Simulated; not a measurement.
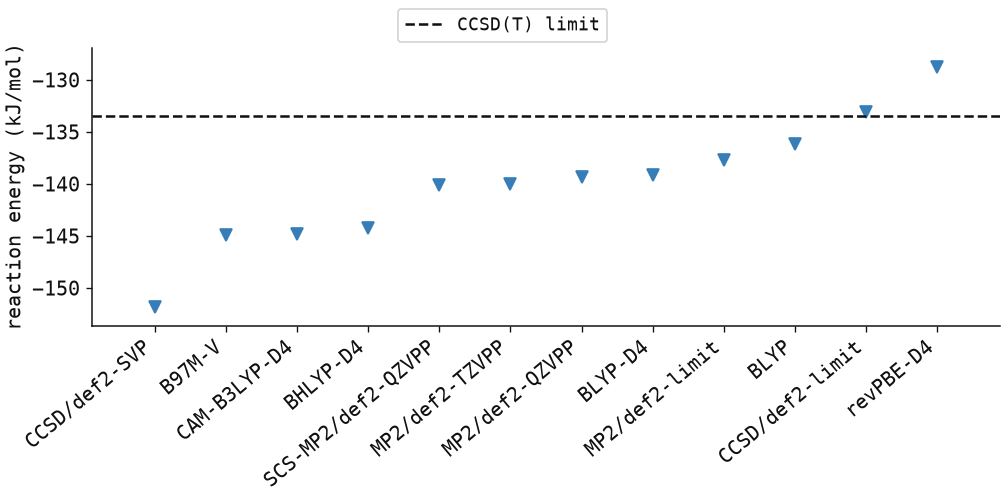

Electronic reaction energy of GaB₂H₄F ([BH2][Ga]([BH2])[F]) + BNH₃OCl (NB(O)Cl) → B₂NH₄OCl (BOB(N)Cl) + GaBH₃F ([BH2][GaH][F]) (SMILES in brackets) at several levels (functionals in def2-TZVPP unless a basis is named), isolated molecules at PBE0-D4 triple-zeta geometries, minima by their frequencies, no zero-point or thermal terms. The line is frozen-core CCSD(T) at the basis limit (MP2 extrapolated from triple and quadruple zeta, plus CCSD(T) less MP2 in a smaller set). No dispersion term is added to BLYP. The distance of CCSD/def2-SVP, SCS-MP2/def2-QZVPP, MP2/def2-TZVPP and MP2/def2-QZVPP to the limit includes basis error.

**What range do the values span, the line included?**

From −151.8 kJ/mol (CCSD/def2-SVP) to −128.8 kJ/mol (revPBE-D4).

**Which level comes closest to the line (CCSD(T) limit), and which misses most?**

Closest CCSD/def2-limit (−133.1 kJ/mol), against −133.5 kJ/mol; farthest CCSD/def2-SVP (−151.8 kJ/mol).

Known limits of this run: no scalar relativity up to krypton; outer-core shells are correlated without core-valence functions, which makes the correlated values less sure; one conformer of each flexible molecule.
